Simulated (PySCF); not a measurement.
# 2-penten-1-ol: a tour of settings

Which settings matter for 2-penten-1-ol (`CC/C=C/CO`)?

Programs: PySCF 2.14.0, with density-fitted response routines of our own. Each step states its level of theory. These are calculated values for one molecule in the gas phase, unless marked as measured. Atoms count from 0, in the outputs and in this text.

## Step 1: Starting geometry

16 atoms, charge 0, multiplicity 1; geometry from: GFN2-xTB.

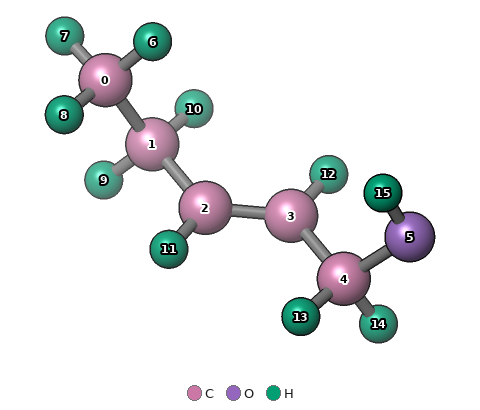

The starting geometry (carbon pink, oxygen purple, hydrogen teal), atoms numbered; sticks join atoms by distance.

## Step 2: NMR shieldings: PBE0/6-31++G**

What the job is given:

```
{"job": {"kind": "nmr", "xc": "PBE0", "basis": "6-31++G**", "pop": true, "scf": {"aux": "def2-universal-jkfit"}}, "charge": 0, "multiplicity": 1}
C     -2.314427     0.774058     0.024940
C     -1.533255    -0.534459     0.149919
C     -0.110351    -0.275713     0.529407
C      0.939253    -0.587246    -0.212151
C      2.360605    -0.299605     0.171436
O      3.037572     0.466961    -0.805093
H     -1.894633     1.388836    -0.768182
H     -3.357301     0.574207    -0.209211
H     -2.271294     1.336216     0.955350
H     -2.000579    -1.155801     0.919180
H     -1.572912    -1.077600    -0.795830
H      0.033107     0.206782     1.489085
H      0.814587    -1.058504    -1.178171
H      2.393926     0.205211     1.148154
H      2.928406    -1.232744     0.241845
H      2.539698     1.278346    -0.953994
```

Level: GIAO PBE0/6-31++G** NMR shielding, non-relativistic, gas phase.

On the command line:

```bash
OMP_NUM_THREADS=1 python probes_run.py task.json out
```

The driver reads the jobs from task.json and runs them one after another.

Output:

```text
final grid: 120968 points
cycle   1  E = -271.3581447948  dE =  5.779e-01  |g| = 6.239e-01  |ddm| = 4.133e+00
cycle   2  E = -271.2910430970  dE =  6.710e-02  |g| = 8.705e-01  |ddm| = 5.002e+00
cycle   3  E = -271.4416092630  dE = -1.506e-01  |g| = 9.665e-02  |ddm| = 3.358e+00
cycle   4  E = -271.4435326799  dE = -1.923e-03  |g| = 2.855e-02  |ddm| = 2.862e-01
cycle   5  E = -271.4437395867  dE = -2.069e-04  |g| = 5.787e-03  |ddm| = 1.184e-01
cycle   6  E = -271.4437456419  dE = -6.055e-06  |g| = 3.104e-03  |ddm| = 2.917e-02
cycle   7  E = -271.4437480815  dE = -2.440e-06  |g| = 5.001e-04  |ddm| = 9.424e-03
cycle   8  E = -271.4437481453  dE = -6.376e-08  |g| = 1.041e-04  |ddm| = 2.803e-03
cycle   9  E = -271.4437481477  dE = -2.449e-09  |g| = 3.556e-05  |ddm| = 4.136e-04
cycle  10  E = -271.4437481480  dE = -3.112e-10  |g| = 5.336e-06  |ddm| = 1.044e-04
converged SCF energy = -271.4437481480

GIAO shielding tensors (ppm)
atom      isotropic    diamagn.    paramagn.     s11        s22        s33       span
  0 C      181.366     247.534     -66.169    170.399    175.995    197.703     27.304
  1 C      167.356     243.883     -76.526    157.489    162.823    181.757     24.268
  2 C       65.149     270.427    -205.278    -34.666     75.166    154.948    189.613
  3 C       69.211     267.480    -198.270    -27.353     84.790    150.194    177.547
  4 C      130.784     237.627    -106.844    105.971    125.248    161.132     55.161
  5 O      291.279     379.670     -88.391    250.412    296.433    326.992     76.581
  6 H       30.986      30.217       0.769     27.066     29.585     36.307      9.241
  7 H       30.614      29.618       0.996     26.279     27.914     37.650     11.371
  8 H       30.826      30.003       0.823     27.057     29.023     36.398      9.341
  9 H       29.642      28.987       0.656     25.385     28.421     35.121      9.736
 10 H       29.715      30.668      -0.953     25.701     29.407     34.036      8.335
 11 H       25.791      34.492      -8.701     23.029     25.119     29.226      6.197
 12 H       25.625      34.155      -8.529     22.512     25.469     28.894      6.382
 13 H       27.685      28.036      -0.351     23.528     27.941     31.585      8.058
 14 H       27.450      28.681      -1.231     23.730     27.484     31.135      7.405
 15 H       31.676      28.599       3.078     23.906     29.577     41.546     17.640
```

Wall time 19 s (1 thread of Arm Neoverse V1, shared host); peak memory 0.72 GiB.

The references, computed at this level on geometries of the same kind, shield at (ppm): 1H TMS 31.85, 13C TMS 198.5, 17O H2O 338.1. Their shielding less the atom's gives the shift. The references are single molecules in the gas phase, so shifts against H2O, NH3, PH3, H3PO4 or CFCl3 are not on the usual liquid scales and can be off by tens of ppm. Atoms listed in one row are averaged.

| atoms | environment | σ (ppm) | δ (ppm) |
| --- | --- | --- | --- |
| C2 | alkene CH | 65.1 | 133.3 |
| C3 | alkene CH | 69.2 | 129.3 |
| C4 | allylic sp3 CH2 bonded to O | 130.8 | 67.7 |
| C1 | allylic sp3 CH2 | 167.4 | 31.1 |
| C0 | methyl carbon | 181.4 | 17.1 |
| H12 | hydrogen on an alkene CH | 25.63 | 6.23 |
| H11 | hydrogen on an alkene CH | 25.79 | 6.06 |
| H13, H14 | hydrogen on an allylic sp3 CH2 bonded to O | 27.57 | 4.28 |
| H9, H10 | hydrogen on an allylic sp3 CH2 | 29.68 | 2.17 |
| H6, H7, H8 | hydrogen on a methyl carbon | 30.81 | 1.04 |
| H15 | hydrogen on an alcohol oxygen | 31.68 | 0.18 |
| O5 | alcohol oxygen | 291.3 | 46.8 |

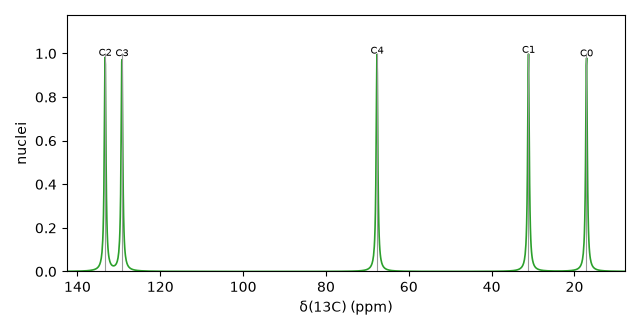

13C lines at the computed shifts, without couplings. Lines are broadened to a width of 0.46 ppm (Lorentzian).

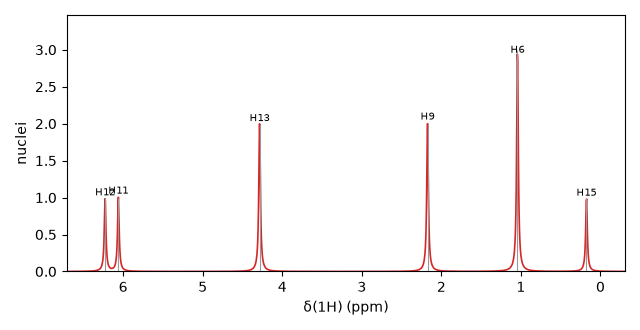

1H lines at the computed shifts, without couplings. Lines are broadened to a width of 0.02 ppm (Lorentzian).

Charges from the same density, by scheme (e):

| atoms | IAO | Hirshfeld | ESP fit |
| --- | --- | --- | --- |
| C0 | -0.43 | -0.13 | -0.28 |
| C1 | -0.26 | -0.08 | 0.21 |
| C2 | -0.14 | -0.05 | -0.26 |
| C3 | -0.19 | -0.07 | -0.43 |
| C4 | -0.05 | -0.01 | 0.32 |
| O5 | -0.57 | -0.25 | -0.70 |

IAO charges:

C0 -0.43; C1 -0.26; C2 -0.14; C3 -0.19; C4 -0.05; O5 -0.57; H6 0.15; H7 0.15; H8 0.14; H9 0.15; H10 0.14; H11 0.14; H12 0.15; H13 0.12; H14 0.16; H15 0.36

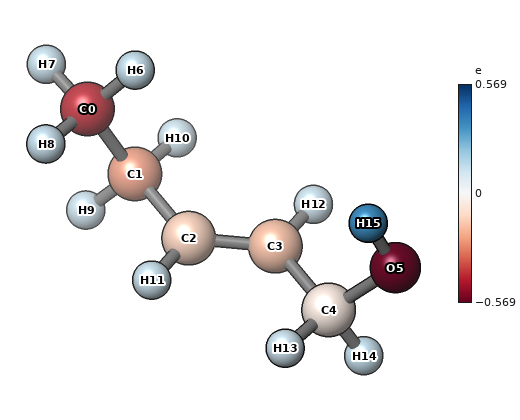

IAO charges, as colours on the atoms.

Mulliken charges and Mayer bond orders break down with diffuse functions, so they are left out here.

With diffuse functions Mulliken charges and Mayer bond orders lose their meaning; the other schemes are steadier.

## Step 3: Shielding tensors: HCTH407/3-21G

The job, as its differences from that of step 2:

```diff
@@ -1,2 +1,2 @@
-{"job": {"kind": "nmr", "xc": "PBE0", "basis": "6-31++G**", "pop": true, "scf": {"aux": "def2-universal-jkfit"}}, "charge": 0, "multiplicity": 1}
+{"job": {"kind": "nmr", "xc": "HCTH407", "basis": "3-21G", "pop": true, "scf": {"guess": "huckel"}}, "charge": 0, "multiplicity": 1}
 C     -2.314427     0.774058     0.024940
```

Level: GIAO HCTH407/3-21G NMR shielding, non-relativistic, gas phase.

Output:

```text
final grid: 120968 points
cycle   1  E = -261.0788691170  dE =  6.004e+00  |g| = 5.631e+00  |ddm| = 1.144e+01
cycle   2  E = -217.3644430157  dE =  4.371e+01  |g| = 9.708e+00  |ddm| = 2.548e+01
cycle   3  E = -267.1532208332  dE = -4.979e+01  |g| = 2.841e+00  |ddm| = 2.679e+01
cycle   4  E = -253.5655551220  dE =  1.359e+01  |g| = 5.692e+00  |ddm| = 1.954e+01
cycle   5  E = -270.0853195015  dE = -1.652e+01  |g| = 6.620e-01  |ddm| = 1.481e+01
cycle   6  E = -270.0944096021  dE = -9.090e-03  |g| = 7.337e-01  |ddm| = 1.645e+00
cycle   7  E = -270.2332177193  dE = -1.388e-01  |g| = 6.876e-02  |ddm| = 8.116e-01
cycle   8  E = -270.2338242962  dE = -6.066e-04  |g| = 5.454e-02  |ddm| = 1.569e-01
cycle   9  E = -270.2345760532  dE = -7.518e-04  |g| = 1.143e-02  |ddm| = 6.532e-02
cycle  10  E = -270.2346102663  dE = -3.421e-05  |g| = 3.592e-03  |ddm| = 1.984e-02
cycle  11  E = -270.2346127500  dE = -2.484e-06  |g| = 6.813e-04  |ddm| = 4.047e-03
cycle  12  E = -270.2346128621  dE = -1.120e-07  |g| = 1.861e-04  |ddm| = 1.213e-03
cycle  13  E = -270.2346128715  dE = -9.447e-09  |g| = 1.628e-05  |ddm| = 2.436e-04
cycle  14  E = -270.2346128716  dE = -8.220e-11  |g| = 4.680e-06  |ddm| = 3.362e-05
converged SCF energy = -270.2346128716

GIAO shielding tensors (ppm)
atom      isotropic    diamagn.    paramagn.     s11        s22        s33       span
  0 C      188.000     245.372     -57.372    179.615    181.873    202.513     22.898
  1 C      175.312     242.699     -67.387    164.395    172.276    189.266     24.871
  2 C       88.190     249.685    -161.496      3.282     96.897    164.390    161.107
  3 C       91.520     250.358    -158.838     10.549    104.923    159.089    148.540
  4 C      141.240     243.733    -102.493    116.599    137.616    169.505     52.906
  5 O      290.840     389.569     -98.729    259.971    278.518    334.031     74.061
  6 H       32.151      28.727       3.423     28.296     30.807     37.349      9.054
  7 H       31.914      30.803       1.111     27.611     29.334     38.798     11.187
  8 H       32.061      29.745       2.316     28.282     30.358     37.543      9.260
  9 H       30.963      31.469      -0.506     26.525     29.774     36.590     10.064
 10 H       31.097      30.969       0.128     26.913     30.641     35.736      8.823
 11 H       27.615      31.599      -3.984     25.712     26.856     30.278      4.566
 12 H       27.467      31.681      -4.214     25.171     27.477     29.753      4.582
 13 H       28.763      29.282      -0.520     24.295     29.211     32.782      8.487
 14 H       28.386      29.092      -0.707     24.342     28.272     32.543      8.200
 15 H       34.064      29.319       4.745     26.990     32.474     42.729     15.739
```

Wall time 9.1 s (1 thread of Arm Neoverse V1, shared host); peak memory 0.48 GiB.

This run: δ C2 116.8, C3 113.4, C4 63.7, C1 29.6, H12 5.80, H11 5.65 ppm.

## Step 4: Shielding tensors: PBE0/pcSseg-1

The job, as its differences from that of step 3:

```diff
@@ -1,2 +1,2 @@
-{"job": {"kind": "nmr", "xc": "HCTH407", "basis": "3-21G", "pop": true, "scf": {"guess": "huckel"}}, "charge": 0, "multiplicity": 1}
+{"job": {"kind": "nmr", "xc": "PBE0", "basis": "pcSseg-1", "pop": true, "scf": {"damp": 2.0, "guess": "1e", "max_cycle": 98}}, "charge": 0, "multiplicity": 1}
 C     -2.314427     0.774058     0.024940
```

Level: GIAO PBE0/pcSseg-1 NMR shielding, non-relativistic, gas phase.

Output:

```text
damping 2.00 in the first 6 cycles
final grid: 120968 points
cycle   1  E = -113.9042453548  dE =  7.683e+01  |g| = 1.676e+01  |ddm| = 7.221e+01
cycle   2  E = 348.2952109811  dE =  4.622e+02  |g| = 1.457e+01  |ddm| = 6.715e+01
cycle   3  E = 367.4015142185  dE =  1.911e+01  |g| = 7.866e+00  |ddm| = 2.731e+01
cycle   4  E = 372.6603723610  dE =  5.259e+00  |g| = 6.105e+00  |ddm| = 3.101e+01
cycle   5  E = 373.1707545351  dE =  5.104e-01  |g| = 5.538e+00  |ddm| = 1.157e+00
cycle   6  E = -61.5468710648  dE = -4.347e+02  |g| = 2.107e+01  |ddm| = 5.431e+01
cycle   7  E = 37.1507059976  dE =  9.870e+01  |g| = 2.215e+01  |ddm| = 2.340e+01
cycle   8  E = -224.3859210975  dE = -2.615e+02  |g| = 9.432e+00  |ddm| = 8.824e+01
cycle   9  E = -233.5753221845  dE = -9.189e+00  |g| = 9.118e+00  |ddm| = 8.693e+01
cycle  10  E = -262.7933056238  dE = -2.922e+01  |g| = 5.175e+00  |ddm| = 1.368e+01
cycle  11  E = -264.2025934828  dE = -1.409e+00  |g| = 4.028e+00  |ddm| = 1.521e+01
cycle  12  E = -271.1203610852  dE = -6.918e+00  |g| = 9.304e-01  |ddm| = 1.224e+01
cycle  13  E = -271.3569660676  dE = -2.366e-01  |g| = 3.616e-01  |ddm| = 1.156e+00
cycle  14  E = -271.3808504404  dE = -2.388e-02  |g| = 2.059e-01  |ddm| = 4.616e-01
cycle  15  E = -271.3909642780  dE = -1.011e-02  |g| = 5.873e-02  |ddm| = 1.998e-01
cycle  16  E = -271.3916974957  dE = -7.332e-04  |g| = 2.248e-02  |ddm| = 4.961e-02
cycle  17  E = -271.3918034980  dE = -1.060e-04  |g| = 4.493e-03  |ddm| = 2.347e-02
cycle  18  E = -271.3918074130  dE = -3.915e-06  |g| = 1.688e-03  |ddm| = 5.142e-03
cycle  19  E = -271.3918080165  dE = -6.035e-07  |g| = 4.609e-04  |ddm| = 1.568e-03
cycle  20  E = -271.3918080620  dE = -4.554e-08  |g| = 1.091e-04  |ddm| = 5.129e-04
cycle  21  E = -271.3918080647  dE = -2.683e-09  |g| = 1.733e-05  |ddm| = 1.065e-04
cycle  22  E = -271.3918080648  dE = -6.554e-11  |g| = 4.305e-06  |ddm| = 2.021e-05
converged SCF energy = -271.3918080648

GIAO shielding tensors (ppm)
atom      isotropic    diamagn.    paramagn.     s11        s22        s33       span
  0 C      169.471     247.162     -77.691    158.478    164.221    185.716     27.238
  1 C      154.892     247.532     -92.640    144.907    149.707    170.061     25.154
  2 C       43.636     258.512    -214.875    -68.394     57.019    142.284    210.677
  3 C       48.184     256.591    -208.406    -59.897     67.025    137.426    197.323
  4 C      116.250     245.417    -129.167     90.606    111.378    146.767     56.160
  5 O      287.440     387.818    -100.378    245.722    287.575    329.023     83.302
  6 H       30.861      30.595       0.266     27.052     29.416     36.116      9.064
  7 H       30.474      28.105       2.370     26.243     27.620     37.560     11.317
  8 H       30.676      29.946       0.731     26.931     28.835     36.262      9.331
  9 H       29.555      30.198      -0.643     25.354     28.181     35.131      9.777
 10 H       29.706      31.914      -2.208     25.771     29.298     34.047      8.276
 11 H       25.859      34.528      -8.669     23.128     25.162     29.287      6.159
 12 H       25.666      33.774      -8.107     22.545     25.427     29.026      6.481
 13 H       27.520      30.401      -2.882     23.365     27.739     31.455      8.090
 14 H       27.260      28.082      -0.822     23.417     27.228     31.136      7.719
 15 H       31.648      32.972      -1.324     23.733     29.647     41.565     17.831
```

It took 22 s on 1 thread of Arm Neoverse V1, shared host; peak memory 0.79 GiB.

Despite a poor start guess and a damping factor outside the range 0 to 1, the SCF converged in 22 cycles.

In short: δ C2 143.3, C3 138.7, C4 70.7, C1 32.0, H12 6.05, H11 5.86 ppm.

## Step 5: NMR shieldings: KT3/6-311G**

The job, as its differences from that of step 4:

```diff
@@ -1,2 +1,2 @@
-{"job": {"kind": "nmr", "xc": "PBE0", "basis": "pcSseg-1", "pop": true, "scf": {"damp": 2.0, "guess": "1e", "max_cycle": 98}}, "charge": 0, "multiplicity": 1}
+{"job": {"kind": "nmr", "xc": "KT3", "basis": "6-311G**", "pop": false}, "charge": 0, "multiplicity": 1}
 C     -2.314427     0.774058     0.024940
```

Method: GIAO KT3/6-311G** NMR shielding, non-relativistic, gas phase.

Output:

```text
coarse grid: 12720 points
cycle   1  E = -275.9145549118  dE =  4.594e-01  |g| = 8.541e-01  |ddm| = 2.963e+00
cycle   2  E = -275.6284967669  dE =  2.861e-01  |g| = 1.441e+00  |ddm| = 2.110e+00
cycle   3  E = -276.0635663818  dE = -4.351e-01  |g| = 1.944e-01  |ddm| = 1.564e+00
cycle   4  E = -276.0717453701  dE = -8.179e-03  |g| = 6.350e-02  |ddm| = 2.272e-01
cycle   5  E = -276.0726171527  dE = -8.718e-04  |g| = 2.446e-02  |ddm| = 6.486e-02
cycle   6  E = -276.0727313494  dE = -1.142e-04  |g| = 1.285e-02  |ddm| = 2.696e-02
cycle   7  E = -276.0727760154  dE = -4.467e-05  |g| = 1.776e-03  |ddm| = 1.073e-02
cycle   8  E = -276.0727767583  dE = -7.429e-07  |g| = 4.752e-04  |ddm| = 2.355e-03
final grid: 120968 points
cycle   9  E = -276.0482801342  dE = -3.312e-04  |g| = 1.266e-02  |ddm| = 4.887e-02
cycle  10  E = -276.0482463321  dE =  3.380e-05  |g| = 1.728e-02  |ddm| = 2.021e-02
cycle  11  E = -276.0483020647  dE = -5.573e-05  |g| = 3.128e-03  |ddm| = 1.432e-02
cycle  12  E = -276.0483034816  dE = -1.417e-06  |g| = 1.238e-03  |ddm| = 3.012e-03
cycle  13  E = -276.0483038986  dE = -4.170e-07  |g| = 1.162e-04  |ddm| = 1.213e-03
cycle  14  E = -276.0483039007  dE = -2.130e-09  |g| = 7.031e-05  |ddm| = 1.394e-04
cycle  15  E = -276.0483039020  dE = -1.281e-09  |g| = 1.703e-05  |ddm| = 6.373e-05
cycle  16  E = -276.0483039021  dE = -7.469e-11  |g| = 5.128e-06  |ddm| = 1.657e-05
converged SCF energy = -276.0483039021

GIAO shielding tensors (ppm)
atom      isotropic    diamagn.    paramagn.     s11        s22        s33       span
  0 C      173.571     248.206     -74.635    162.381    167.488    190.844     28.463
  1 C      157.632     247.946     -90.314    146.756    153.662    172.478     25.722
  2 C       62.177     258.670    -196.493    -34.437     75.788    145.180    179.616
  3 C       65.667     257.395    -191.728    -27.552     84.620    139.934    167.486
  4 C      121.155     249.595    -128.440     95.486    116.099    151.879     56.393
  5 O      277.718     385.688    -107.970    237.313    278.375    317.467     80.154
  6 H       31.388      30.700       0.688     27.934     30.082     36.148      8.214
  7 H       30.924      28.891       2.032     26.962     28.419     37.390     10.427
  8 H       31.190      30.244       0.946     27.799     29.492     36.279      8.480
  9 H       29.918      30.513      -0.596     25.884     28.949     34.919      9.035
 10 H       30.099      32.027      -1.929     26.385     29.994     33.916      7.531
 11 H       26.382      34.487      -8.105     23.719     25.934     29.494      5.775
 12 H       26.256      33.957      -7.701     23.159     26.385     29.225      6.066
 13 H       27.886      31.066      -3.180     23.806     28.094     31.757      7.950
 14 H       27.784      28.562      -0.777     24.068     28.064     31.221      7.152
 15 H       32.584      32.829      -0.245     25.439     30.944     41.369     15.930
```

Run time: 28 s. Hardware: 1 thread of Arm Neoverse V1, shared host; peak memory 0.73 GiB.

This run: δ C2 129.0, C3 125.5, C4 70.0, C1 33.6, H12 5.96, H11 5.83 ppm.

[end of part 1 of 2]
